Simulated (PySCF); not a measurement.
**N2H (dinitrogen monohydride) at UB3LYP/pcseg-3**

Aim: the vertical doublet–quartet gap of N2H (dinitrogen monohydride) at UB3LYP/pcseg-3, from 2 runs. Input form: a Python script.

The results are computed with PySCF 2.14.0.

## (1) The molecule

N2H: 3 atoms, total charge 0, spin state doublet. As SMILES, `[N]=N`. The shape is that of a PBE0-D4/def2-TZVP optimisation.

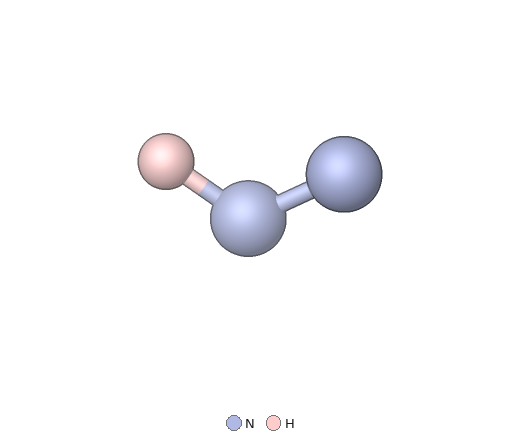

Viewed from a chosen angle; nitrogen light blue, hydrogen pink.

## (2) A single-point energy at UB3LYP/pcseg-3

job.py

```python
from pyscf import gto, dft

mol = gto.M(
    atom='''
N      0.710530    -0.606720     0.326180
N     -0.268660    -0.217710    -0.170100
H     -0.441870     0.824430    -0.156080
''',
    max_memory=1860,
    basis='pcseg-3',
    verbose=3,
    charge=0,
    spin=1,
)

mf = dft.UKS(mol, xc='b3lyp')
mf.conv_tol = 1e-10
mf.grids.level = 4
mf.kernel()
if not mf.converged:
    mf = mf.newton().run(mf.mo_coeff, mf.mo_occ)

energy = mf.e_tot
print('Final energy', energy)
```

The run is started by

```console
$ OMP_NUM_THREADS=1 python job.py
```

Log:

```text
WARN: HOMO -0.14620042866575 >= LUMO -0.146200428665772

converged SCF energy = -110.087776600002  <S^2> = 0.75517631  2S+1 = 2.0051696
Final energy -110.08777660000159
```

Run time: 18 s. Hardware: 1 thread of Intel Xeon 6975P-C (Granite Rapids), shared host; peak memory 1 GiB.

## (3) The quartet

job.py

```python
from pyscf import gto, dft

mol = gto.Mole()
mol.atom = '''
N        0.710530      -0.606720       0.326180
N       -0.268660      -0.217710      -0.170100
H       -0.441870       0.824430      -0.156080
'''
mol.spin = 3
mol.max_memory = 1860
mol.verbose = 3
mol.basis = 'pcseg-3'
mol.build()

mf = dft.UKS(mol, xc='b3lyp')
mf.grids.level = 4
mf.conv_tol = 1e-10
mf.kernel()
if not mf.converged:
    mf = mf.newton().run(mf.mo_coeff, mf.mo_occ)

etot = mf.e_tot
print('E = %.10f Eh' % etot)
```

The run is started by

```console
$ OMP_NUM_THREADS=1 python job.py
```

Log:

```text
WARN: HOMO -0.082027308270618 >= LUMO -0.401806273720403

WARN: HOMO -0.188158830026246 >= LUMO -0.307646572274606

WARN: HOMO -0.167633879821807 >= LUMO -0.282652187209422

WARN: HOMO -0.167832412577752 >= LUMO -0.278403470905722

WARN: HOMO -0.172719957066455 >= LUMO -0.281604833132093

WARN: HOMO -0.171466426651605 >= LUMO -0.279724746389903

WARN: HOMO -0.17164629778356 >= LUMO -0.279885420464637

WARN: HOMO -0.171609925609822 >= LUMO -0.279842517842653

WARN: HOMO -0.171596619164923 >= LUMO -0.27983911809212

WARN: HOMO -0.171587227354927 >= LUMO -0.279842545736045

WARN: HOMO -0.171585359944018 >= LUMO -0.279845184063944

WARN: HOMO -0.171586039716423 >= LUMO -0.279846302914635

WARN: HOMO -0.171585515120263 >= LUMO -0.279845867153739

converged SCF energy = -109.863341387263  <S^2> = 3.7581577  2S+1 = 4.0040768
E = -109.8633413873 Eh
```

It took 19 s on 1 thread of Intel Xeon 6975P-C (Granite Rapids), shared host; peak memory 1 GiB.

## (4) Outcome

At UB3LYP/pcseg-3:

| quantity | value |
| --- | --- |
| doublet: total energy | -110.08778 Eh |
| doublet: dipole moment | 1.91 D |
| doublet: HOMO energy (highest over α and β) | -6.08 eV |
| doublet: LUMO energy (lowest over α and β) | -2.10 eV |
| doublet: ⟨S²⟩ | 0.755 |
| quartet: total energy | -109.86334 Eh |
| quartet: dipole moment | 1.26 D |
| quartet: HOMO energy (highest over α and β) | -4.67 eV |
| quartet: ⟨S²⟩ | 3.758 |
| vertical energy of the quartet above the doublet | 6.107 eV |

In words: At this shape the quartet lies 6.11 eV (141 kcal/mol) above the doublet. Mulliken charges (doublet) run from -0.11 on N2 to +0.20 on H3. Mulliken charges (quartet) run from -0.11 on N1 to +0.19 on H3.
